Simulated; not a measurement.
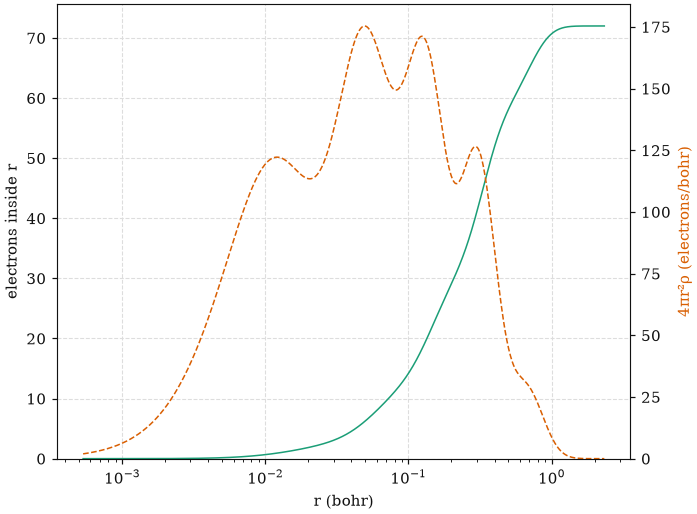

The Pu²²⁺ ion in the configuration [Xe] 4f14 5d4 (high spin). Theory: non-relativistic Kohn-Sham, TPSS, spin-polarised, spherical densities, point nucleus (computed with the in-house radial solver).

The plot shows the number of electrons inside radius r (solid) and the radial density 4πr²ρ (dashed).

Describe it and give its main numbers.

The count levels off at 72 electrons. Half of them lie within 0.260 bohr, 90 % within 0.691 bohr and 99 % within 1.08 bohr. The radial density has minima at 0.0205, 0.0818 and 0.217 bohr, where the count stands at 1.9, 11.4 and 31.1; these part the shells that the density resolves.

Cost: the run behind this took 0.21 s of wall time on one thread (processor not recorded).
